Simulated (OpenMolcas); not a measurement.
# C2HClF2 (SMILES FC(F)=CCl), step by step

Wanted: a series of 9 runs (UHF/6-31G*, CASSCF(2,2)/6-31G*, CASPT2(2,2)/6-31G*, CASPT2[IPEA 0](2,2)/6-31G*, SC-NEVPT2(2,2)/6-31G*, PC-NEVPT2(2,2)/6-31G*, MC-PDFT[tPBE](2,2)/6-31G*, MC-PDFT[ftPBE](2,2)/6-31G*, and more) of C2HClF2. 

The calculation is run with OpenMolcas 26.06.

### 1 The system as given

C2HClF2 has 6 atoms, charge 0, and is taken as a singlet. As SMILES, `FC(F)=CCl`. One bond was lengthened or shortened from a relaxed shape.

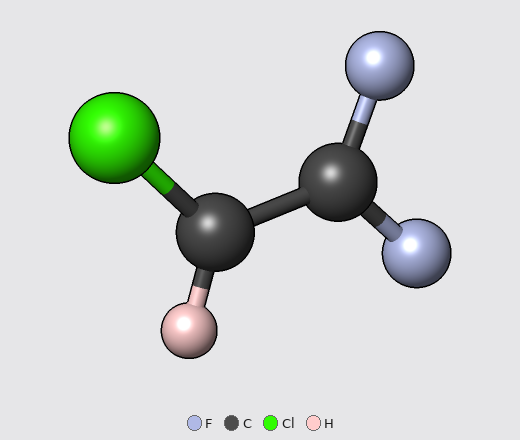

Viewed from a chosen angle; fluorine light blue, carbon dark grey, chlorine green, hydrogen pink.

### 2 A single-point energy at UHF/6-31G(d) (spherical functions) (run 1)

The input, coord.xyz:

```xyz
6

F      0.973904    -0.988707     1.388073
C      0.340544    -0.740527     0.266403
F      0.265404    -1.810947    -0.476697
C     -0.218360     0.626770    -0.086550
Cl    -1.039010     0.926430    -1.552100
H     -0.103800     1.452000     0.598970
```

The input, step1.input:

```
* C2HClF2 Hartree-Fock

&GATEWAY
 BASLIB
 $CurrDir
 COORD
 coord.xyz
 BASIS
 6-31Gs
 GROUP
 NoSym

&SEWARD

&SCF
 UHF
 SCRAMBLE
 0.25
 PRORBITALS
 1 1
```

The basis set 6-31G* is read from a file made from the Basis Set Exchange's data (not shown).

Run with:

```
export MOLCAS_MEM=1860
pymolcas step1.input > step1.log
```

The log of the run:

```text
--- Start Module: gateway ---
[...]
--- Stop Module: gateway /rc=_RC_ALL_IS_WELL_ ---
--- Start Module: seward ---
[...]
      Basis functions           76
--- Stop Module: seward /rc=_RC_ALL_IS_WELL_ ---
[...]
--- Start Module: scf ---
[...]
       Convergence after  21 Iterations
[...]
::    Total SCF energy                               -734.5932755310
[...]
      Total spin, S                                     0.3634946539
[...]
      Total electronic charge=   48.000000
      Total            charge=   -0.000000
[...]
      Dipole Moment (debye):
      Origin of the operator (angstrom)=   -0.1166   -0.2112   -0.3491
                   X=  1.0867E-01               Y=  1.0078E+00               Z=  7.7510E-01           Total=  1.2761E+00
      Quadrupole Moment (debye*angstrom):
[...]
--- Stop Module: scf /rc=_RC_ALL_IS_WELL_ ---
[...]
```

It took 5.1 s on 1 thread of Arm Neoverse V2, shared host; peak memory 0.43 GiB.

### 3 The energy at CASSCF(2,2)/6-31G(d) (spherical functions) (run 2)

coord.xyz is that of step 2.

The input, step2.input:

```
>>> EXPORT MOLCAS_PRINT=2
&gateway
baslib
$CurrDir
coord
coord.xyz
basis
6-31Gs
group
NoSym
&seward
&rasscf
fileorb
$CurrDir/step1.UnaOrb
spin
1
nactel
2 0 0
inactive
23
ras2
2
orblisting
Few
```

The basis set 6-31G* is read from a file made from the Basis Set Exchange's data (not shown).

Run with:

```
export MOLCAS_MEM=1860
pymolcas step2.input > step2.log
```

The log of the run:

```text
--- Start Module: gateway ---
[...]
--- Stop Module: gateway /rc=_RC_ALL_IS_WELL_ ---
--- Start Module: seward ---
[...]
      Basis functions           76
--- Stop Module: seward /rc=_RC_ALL_IS_WELL_ ---
[...]
--- Start Module: rasscf ---
[...]
      Number of active orbitals                  2
[...]
      Spin quantum number                      0.0
[...]
      Active orbitals                            2
[...]
      Number of CSFs                             3
[...]
      Number of root(s) required                 1
[...]
      Convergence after 10 iterations
[...]
      printout of CI-coefficients larger than  0.05 for root  1
      energy=    -734.620818
      conf/sym  11     Coeff  Weight
             1  20   0.96440 0.93006
             3  02  -0.26446 0.06994
      Natural orbitals and occupation numbers for root  1
      sym 1:   1.860120   0.139880
      ************************************************************************************************************************
      *                                                    Final results                                                     *
[...]
::    RASSCF root number  1 Total energy:   -734.62081770
[...]
      Total electronic charge=   48.000000
      Total            charge=   -0.000000
[...]
      Dipole Moment (debye):
      Origin of the operator (angstrom)=   -0.1166   -0.2112   -0.3491
                   X=  1.4499E-01               Y=  9.5100E-01               Z=  8.1579E-01           Total=  1.2613E+00
      Quadrupole Moment (debye*angstrom):
[...]
--- Stop Module: rasscf /rc=_RC_ALL_IS_WELL_ ---
[...]
```

Run time: 4.2 s. Hardware: 1 thread of Arm Neoverse V2, shared host; peak memory 0.43 GiB.

Runs 3 to 6 aren't shown in full; the table further down has their settings and results.

### 4 The energy at MC-PDFT[tPBE](2,2)/6-31G(d) (spherical functions) (run 7)

coord.xyz is that of step 3.

The input, step7.inp:

```
* C2HClF2 MC-PDFT
>>> EXPORT MOLCAS_PRINT=2

&gateway
 baslib=$CurrDir
 coord=coord.xyz
 basis=6-31Gs
 group=NoSym

&seward

&rasscf
 fileorb=$CurrDir/step2.RasOrb
 spin=1
 nactel=2 0 0
 inactive=23
 ras2=2
 orblisting=Few

&mcpdft
 ksdft=T:PBE
```

The basis set 6-31G* is read from a file made from the Basis Set Exchange's data (not shown).

Run with:

```
export MOLCAS_MEM=1860
pymolcas step7.inp > step7.log
```

The log of the run:

```text
--- Start Module: gateway ---
[...]
--- Stop Module: gateway /rc=_RC_ALL_IS_WELL_ ---
[...]
      Basis functions           76
[...]
--- Start Module: rasscf ---
[...]
      Number of active orbitals                  2
[...]
      Spin quantum number                      0.0
[...]
      Active orbitals                            2
[...]
      Number of CSFs                             3
[...]
      Number of root(s) required                 1
[...]
      Convergence after  4 iterations
[...]
      printout of CI-coefficients larger than  0.05 for root  1
      energy=    -734.620818
      conf/sym  11     Coeff  Weight
             1  20   0.96440 0.93006
             3  02  -0.26446 0.06994
      Natural orbitals and occupation numbers for root  1
      sym 1:   1.860123   0.139877
      ************************************************************************************************************************
      *                                                    Final results                                                     *
[...]
::    RASSCF root number  1 Total energy:   -734.62081770
[...]
      Total electronic charge=   48.000000
      Total            charge=   -0.000000
[...]
      Dipole Moment (debye):
      Origin of the operator (angstrom)=   -0.1166   -0.2112   -0.3491
                   X=  1.4504E-01               Y=  9.5095E-01               Z=  8.1586E-01           Total=  1.2613E+00
      Quadrupole Moment (debye*angstrom):
[...]
--- Stop Module: rasscf /rc=_RC_ALL_IS_WELL_ ---
[...]
--- Start Module: mcpdft ---
[...]
::    MCPDFT root number  1 Total energy:   -736.09062385
--- Stop Module: mcpdft /rc=_RC_ALL_IS_WELL_ ---
[...]
```

Run time: 4.2 s. Hardware: 1 thread of Arm Neoverse V2, shared host; peak memory 0.43 GiB.

Run 8 isn't shown in full; the table further down has it.

### 5 The energy at MRCI(2,2)/6-31G(d) (spherical functions) (run 9)

coord.xyz is that of step 4.

The input, step9.inp:

```
>>> EXPORT MOLCAS_PRINT=2
&GATEWAY
BasLib=$CurrDir
Coord=coord.xyz
Basis=6-31Gs
Group=NoSym
&SEWARD
&RASSCF
FileOrb=$CurrDir/step2.RasOrb
Spin=1
Nactel=2 0 0
Inactive=23
Ras2=2
OrbListing=Few
&MOTRA
LumOrb
Frozen=9
&GUGA
Electrons=30
Spin=1
Inactive=14
Active=2
CIAll=1
&MRCI
SDCI
```

The basis set 6-31G* is read from a file made from the Basis Set Exchange's data (not shown).

Run with:

```
export MOLCAS_MEM=1860
pymolcas step9.inp > step9.log
```

The log of the run:

```text
--- Start Module: gateway ---
[...]
--- Stop Module: gateway /rc=_RC_ALL_IS_WELL_ ---
[...]
      Basis functions           76
[...]
      Number of active orbitals                  2
[...]
      Spin quantum number                      0.0
[...]
      Active orbitals                            2
[...]
      Number of CSFs                             3
[...]
      Number of root(s) required                 1
[...]
      Convergence after  4 iterations
[...]
      printout of CI-coefficients larger than  0.05 for root  1
      energy=    -734.620818
      conf/sym  11     Coeff  Weight
             1  20   0.96440 0.93006
             3  02  -0.26446 0.06994
      Natural orbitals and occupation numbers for root  1
      sym 1:   1.860123   0.139877
      ************************************************************************************************************************
      *                                                    Final results                                                     *
[...]
::    RASSCF root number  1 Total energy:   -734.62081770
[...]
      Dipole Moment (debye):
      Origin of the operator (angstrom)=   -0.1166   -0.2112   -0.3491
                   X=  1.4504E-01               Y=  9.5095E-01               Z=  8.1586E-01           Total=  1.2613E+00
      Quadrupole Moment (debye*angstrom):
[...]
--- Start Module: guga ---
[...]
--- Stop Module: guga /rc=_RC_ALL_IS_WELL_ ---
[...]
       (But an ACPF correction will be computed)
       USE THE DEFAULT ACPF G-VALUE GFAC=   6.6666666666666666E-002
[...]
                      CI ENERGY:  -735.23713130
[...]
                ACPF CORRECTION:    -0.09084980
[...]
      Total electronic charge=   48.000000
      Total            charge=   -0.000000
[...]
     ACPF CORRECTION:     -0.09084980
[...]
  CI State   1     Total energy:   -735.23713130     QDav:     -0.09837488     QACPF:     -0.09084980
[...]
```

Wall time 35 s (1 thread of Arm Neoverse V2, shared host); peak memory 0.43 GiB.

### 6 The series

```
run                                             level  scramble           active rule  energy (Eh)  dipole moment (D) of the reference  wall time
  1                  UHF/6-31G* (spherical functions)      0.25                     –  -734.593276                                1.28      5.1 s
  2          CASSCF(2,2)/6-31G* (spherical functions)         –  uhf natural orbitals  -734.620818                                1.26      4.2 s
  3          CASPT2(2,2)/6-31G* (spherical functions)         –  uhf natural orbitals  -735.310205                                1.26      3.9 s
  4  CASPT2[IPEA 0](2,2)/6-31G* (spherical functions)         –  uhf natural orbitals  -735.313664                                1.26      4.2 s
  5       SC-NEVPT2(2,2)/6-31G* (spherical functions)         –  uhf natural orbitals  -735.310669                                1.26      3.9 s
  6       PC-NEVPT2(2,2)/6-31G* (spherical functions)         –  uhf natural orbitals  -735.310874                                1.26      3.9 s
  7   MC-PDFT[tPBE](2,2)/6-31G* (spherical functions)         –  uhf natural orbitals  -736.090624                                1.26      4.2 s
  8  MC-PDFT[ftPBE](2,2)/6-31G* (spherical functions)         –  uhf natural orbitals  -736.276243                                1.26      4.2 s
  9            MRCI(2,2)/6-31G* (spherical functions)         –  uhf natural orbitals  -735.237131                                1.26       35 s
```

### 7 What came out

| quantity | value |
| --- | --- |
| run 9, MRCI(2,2)/6-31G*: total energy | -735.23713 Eh |
| run 9, MRCI(2,2)/6-31G*: dipole moment (CASSCF density) | 1.26 D |

Below the UHF energy at the same shape and in the same basis (6-31G*): CASSCF(2,2) -27.5 mEh; CASPT2(2,2) -716.9 mEh; CASPT2[IPEA 0](2,2) -720.4 mEh; SC-NEVPT2(2,2) -717.4 mEh; PC-NEVPT2(2,2) -717.6 mEh; MRCI(2,2) -643.9 mEh. Active-space methods hold only the correlation inside their space unless a perturbation or CI step follows. Spin contamination of the reference: run 1 ⟨S²⟩ = 0.50. All runs together took 69 s, the longest 35 s.
